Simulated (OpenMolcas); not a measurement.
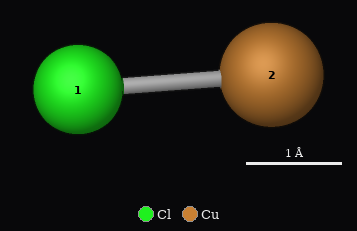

Figure 1. The input geometry (ball-and-stick view, seen at a tilt; atoms are numbered from 1 in the order of the input). Sticks mark near contacts.

## CuCl: excited-state calculation (part 1 of 3)

System: CuCl.
Method: CASSCF/ANO-RCC-VTZP, DKH2 (OpenMolcas 26.06).

The geometry comes from this level: PBE0-D4/def2-TZVP.

Input file:
```
* ClCu CASSCF

&GATEWAY
 Coord
 2
 angstrom
 Cl       0.898300      -0.345200       0.446400
 Cu      -0.868800       0.285000      -0.442400
 Basis=ANO-RCC-VTZP
 Group=NoSym
 RICD

&SEWARD

&RASSCF
 FileOrb=$CurrDir/step2.RasOrb
 Spin=1
 Nactel=8 0 0
 Inactive=19
 Ras2=8
 CIRoot=4 4 1
 OrbListing=Few
 OrbAppear=Compact

&RASSI
 NrOfJobIphs=1 all
```

Launched with:
```bash
export MOLCAS_MEM=1860
pymolcas step3.inp > step3.log
```

Log:
```
--- Start Module: gateway ---

                                              &GATEWAY

                       available to each process: 1.9 GB of memory, 1 thread

++    Symmetry information:
      ---------------------

                    Character Table for C1

                             E
                    a        1  x, y, xy, Rz, z, xz, Ry, yz, Rx, I
--

++    Basis set information:
      ----------------------

      Basis set label: CL.ANO-RCC...5S4P2D1F.

      Electronic valence basis set:
      ------------------
      Associated Effective Charge  17.000000 au
      Associated Actual Charge     17.000000 au
      Nuclear Model: Point charge

      Shell  nPrim  nBasis  Cartesian Spherical Contaminant
         s      17       5        X
         p      12       4        X
         d       5       2                 X
         f       4       1                 X

      Basis set label: CU.ANO-RCC...6S5P3D2F1G.

      Electronic valence basis set:
      ------------------
      Associated Effective Charge  29.000000 au
      Associated Actual Charge     29.000000 au
      Nuclear Model: Point charge

      Shell  nPrim  nBasis  Cartesian Spherical Contaminant
         s      21       6        X
         p      15       5        X
         d      10       3                 X
         f       6       2                 X
         g       4       1                 X
--

++    Molecular structure info:
      -------------------------

                    ************************************************
                    **** Cartesian Coordinates / bohr, angstrom ****
                    ************************************************

     Center  Label                x              y              z                     x              y              z
        1      CL1              1.697541      -0.652333       0.843574              0.898300      -0.345200       0.446400
        2      CU2             -1.641794       0.538572      -0.836015             -0.868800       0.285000      -0.442400
--

            Nuclear Potential Energy            125.66707726 au

--- Stop Module: gateway /rc=_RC_ALL_IS_WELL_ ---
--- Module gateway spent 11 seconds ---

--- Start Module: seward ---

                                              &SEWARD

                       available to each process: 1.9 GB of memory, 1 thread

               SEWARD will generate:
                  Multipole Moment integrals up to order  2
                  Kinetic Energy integrals
                  Nuclear Attraction integrals (point charge)
                  One-Electron Hamiltonian integrals
                  Velocity integrals
                  Relativistic Douglas-Kroll-Hess integrals:
                    - Parametrization         : EXP
                    - DKH order of Hamiltonian: 2
                    - DKH order of Properties : 0
                         - multipole moment operators
                         - electric potential operators
                         - contact operators
                  Orbital angular momentum around ( -0.4490   0.1132  -0.2361 )
                  Velocity quadrupole around ( -0.4490   0.1132  -0.2361 )
                  Atomic mean-field integrals
                  RI decomposed two-electron repulsion integrals stored Cholesky style
                   - acCD auxiliary basis
                   - CD Threshold:   1.00E-04

                   Integrals are discarded if absolute value <: 1.00E-14
                   Integral cutoff threshold is set to       <: 1.00E-16

            Nuclear Potential Energy            125.66707726 au

      Basis set specifications :
      Symmetry species         a
      Basis functions           93

--- Stop Module: seward /rc=_RC_ALL_IS_WELL_ ---
--- Module seward spent 7 seconds ---

--- Start Module: rasscf ---

                                              &RASSCF

                       available to each process: 1.9 GB of memory, 1 thread

      Header of the ONEINT file:
      --------------------------

      OrdInt status: non-squared

      Cartesian coordinates in angstrom:
      -----------------------------------------------------
      No.  Label        X            Y            Z
      -----------------------------------------------------
       1   CL1        0.89830000  -0.34520000   0.44640000
       2   CU2       -0.86880000   0.28500000  -0.44240000
      -----------------------------------------------------
      Nuclear repulsion energy =  125.66707726

++    Wave function specifications:
      -----------------------------

      Number of closed shell electrons          38
      Number of electrons in active shells       8
      Max number of holes in RAS1 space          0
      Max nr of electrons in RAS3 space          0
      Number of inactive orbitals               19
      Number of active orbitals                  8
      Number of secondary orbitals              66
      Spin quantum number                      0.0
      State symmetry                             1
--

++    Orbital specifications:
      -----------------------

      Symmetry species                           1
                                                 a
      Frozen orbitals                            0
      Inactive orbitals                         19
      Active orbitals                            8
      RAS1 orbitals                              0
      RAS2 orbitals                              8
      RAS3 orbitals                              0
      Secondary orbitals                        66
      Deleted orbitals                           0
      Number of basis functions                 93
--

++    CI expansion specifications:
      ----------------------------

      Number of CSFs                          1764
      Number of spin combinations             2485
      Number of determinants                  4900
      Number of root(s) required                 4
      Root chosen for geometry opt.              4
      CI roots used                              1     2     3     4
      weights                                0.250 0.250 0.250 0.250
      highest root included in the CI            4
      max. size of the explicit Hamiltonian    200
--

++    Optimization specifications:
      ----------------------------

      RASSCF algorithm: LK RI/DF
      Maximum number of macro iterations       200
      Maximum number of SX iterations          100
      Threshold for RASSCF energy            1.000E-08
      Threshold for max MO rotation          1.000E-01
      Threshold for max BLB element          1.000E-04
      Level shift parameter                  5.000E-01
      Make Quasi-Newton update
--

      The MO-coefficients are taken from the file:
      step2.RasOrb
      Title: RASSCF average (pseudo-natural) orbitals

      Total molecular charge    0.00

      ************************************************************************************************************************
      *                                            Wave function control section                                             *
      ************************************************************************************************************************

                                         RASSCF iterations: Energy and convergence statistics
                                         ----------------------------------------------------

          iter iter root      energy       change     param      element    value   shift minimum  type update hh:mm:ss
 Nr of preliminary CI iterations:   5
      Total energies have been shifted. Add                -2000.00 au
        1   1    7    0  -114.15364967    0.00E+00  -4.44E-04   16  41 1 -3.29E-04*  0.57   0.00    SX    NO    0:00:01
        2   2    6    0  -114.15365211   -2.45E-06*  1.84E-04   14  76 1  1.23E-04*  0.57   0.00    SX    NO    0:00:00
        3   1    6    0  -114.15365214   -2.98E-08*  4.85E-05   20  73 1 -3.65E-05   0.57   0.00    SX    NO    0:00:00
        4   6    6    0  -114.15365266   -5.16E-07*  3.03E-04   20  73 1  2.07E-04*  0.57   0.00    SX    NO    0:00:00
        5   5    6    0  -114.15365274   -7.98E-08*  6.63E-04   16  41 1  1.72E-04*  0.57   1.50    QN   YES    0:00:00
        6   5    6    0  -114.15365271    2.92E-08*  2.40E-04   20  73 1 -3.23E-04*  0.57   0.48    LS   YES    0:00:00
        7   5    6    0  -114.15365278   -7.19E-08*  3.59E-04   20  73 1 -1.83E-04*  0.57   2.50    LS   YES    0:00:00
        8   5    6    0  -114.15365276    2.29E-08*  1.37E-04   16  41 1  2.34E-04*  0.57   0.40    QN   YES    0:00:00
        9   5    6    0  -114.15365280   -4.29E-08* -5.05E-05   16  41 1  5.31E-05   0.57   1.28    QN   YES    0:00:00
       10   3    4    0  -114.15365281   -5.32E-09  -7.58E-05   16  41 1  6.10E-05   0.57   2.50    LS   YES    0:00:00
      Convergence after 10 iterations
       11   4    4    0  -114.15365281   -5.09E-09  -7.58E-05   16  72 1 -5.24E-05   0.57   2.50    LS   YES    0:00:00

      ************************************************************************************************************************
                                                      Wave function printout:
                       occupation of active orbitals, and spin coupling of open shells (u,d: Spin up or down)
      ************************************************************************************************************************

      Note: transformation to natural orbitals
      has been made, which may change the order of the CSFs.

      printout of CI-coefficients larger than  0.05 for root  1
      energy=   -2114.183632
      conf/sym  11111111     Coeff  Weight
             1  22220000   0.93675 0.87750
             3  222u0d00  -0.06919 0.00479
             8  22u200d0  -0.06919 0.00479
            10  2u22d000   0.29236 0.08547
            13  2u22000d   0.06495 0.00422
            88  20222000  -0.08303 0.00689

      printout of CI-coefficients larger than  0.05 for root  2
      energy=   -2114.155548
      conf/sym  11111111     Coeff  Weight
            14  u222d000  -0.98507 0.97035
            98  ud222000   0.11151 0.01244

      printout of CI-coefficients larger than  0.05 for root  3
      energy=   -2114.137716
      conf/sym  11111111     Coeff  Weight
             2  222ud000   0.98552 0.97124
            38  2u2d2000  -0.12170 0.01481

      printout of CI-coefficients larger than  0.05 for root  4
      energy=   -2114.137715
      conf/sym  11111111     Coeff  Weight
             6  22u2d000  -0.98552 0.97124
            68  2ud22000   0.12170 0.01481

      Natural orbitals and occupation numbers for root  1
      sym 1:   1.999474   1.952205   1.987110   1.987110   0.044617   0.012567   0.012567   0.004350

      Natural orbitals and occupation numbers for root  2
      sym 1:   1.000050   1.988654   1.989504   1.989504   1.000272   0.010425   0.010425   0.011168

      Natural orbitals and occupation numbers for root  3
      sym 1:   1.999770   1.989963   1.990303   0.996304   1.000080   0.004003   0.009615   0.009962

      Natural orbitals and occupation numbers for root  4
      sym 1:   1.999770   1.989963   0.996303   1.990304   1.000080   0.009615   0.004003   0.009962

      ************************************************************************************************************************
      *                                                    Final results                                                     *
      ************************************************************************************************************************

++    Final optimization conditions:
      ------------------------------

      Average CI energy                           -2114.15365281
      RASSCF energy for state  4                  -2114.13771535
      Super-CI energy                                -0.00000000
      RASSCF energy change                            0.00000000
      Max change in MO coefficients              -1.003E-04
      Max non-diagonal density matrix element    -7.577E-05
      Maximum BLB matrix element                 -5.235E-05
      (orbital pair  16,  72 in symmetry   1)
      Norm of electronic gradient            2.319E-01
--

      Final state energy(ies):
      ------------------------

::    RASSCF root number  1 Total energy:  -2114.18363174
::    RASSCF root number  2 Total energy:  -2114.15554805
::    RASSCF root number  3 Total energy:  -2114.13771609
::    RASSCF root number  4 Total energy:  -2114.13771535

++    Molecular orbitals:
      -------------------

      Pseudonatural active orbitals and approximate occupation numbers

      MOLECULAR ORBITALS FOR SYMMETRY SPECIES 1: a

      INDEX  ENERGY  OCCUPATION COEFFICIENTS ...
          1 -332.7254    2.0000
                35 CU2    1s     ( 1.0000)
          2 -105.1671    2.0000
                 1 CL1    1s     ( 1.0000)
          3  -41.9418    2.0000
                36 CU2    2s     ( 1.0000)
          4  -36.0856    2.0000
                41 CU2    2px    ( 0.2182)  46 CU2    2py    ( 0.9467)  51 CU2    2pz    ( 0.2371)
          5  -36.0856    2.0000
                41 CU2    2px    (-0.4777)  46 CU2    2py    (-0.1082)  51 CU2    2pz    ( 0.8718)
          6  -36.0847    2.0000
                41 CU2    2px    ( 0.8510)  46 CU2    2py    (-0.3035)  51 CU2    2pz    ( 0.4287)
          7  -10.5850    2.0000
                 2 CL1    2s     ( 0.9996)
          8   -7.9865    2.0000
                 6 CL1    2px    ( 0.8512)  10 CL1    2py    (-0.3036)  14 CL1    2pz    ( 0.4281)
          9   -7.9857    2.0000
                 6 CL1    2px    ( 0.1882)  10 CL1    2py    ( 0.9381)  14 CL1    2pz    ( 0.2909)
         10   -7.9857    2.0000
                 6 CL1    2px    (-0.4899)  10 CL1    2py    (-0.1670)  14 CL1    2pz    ( 0.8556)
         11   -5.4282    2.0000
                37 CU2    3s     ( 0.9995)
         12   -3.6242    2.0000
                42 CU2    3px    ( 0.8504)  47 CU2    3py    (-0.3033)  52 CU2    3pz    ( 0.4276)
         13   -3.6229    2.0000
                42 CU2    3px    ( 0.2307)  47 CU2    3py    ( 0.9491)  52 CU2    3pz    ( 0.2143)
         14   -3.6229    2.0000
                42 CU2    3px    ( 0.4713)  52 CU2    3pz    (-0.8780)
         15   -1.0493    2.0000
                 3 CL1    3s     ( 0.9609)
         16   -0.7511    2.0000
                56 CU2    3d2-   (-0.4662)  59 CU2    3d1-   ( 0.8144)  62 CU2    3d0    ( 0.3256)  65 CU2    3d1+   ( 0.1014)
```

Timing: the OpenMolcas run behind this (2 atoms in its input) took 29 s (wall time) on one thread of Intel Xeon Platinum 8259CL (Skylake/Cascade Lake). The host was shared with other jobs, which can slow a run.
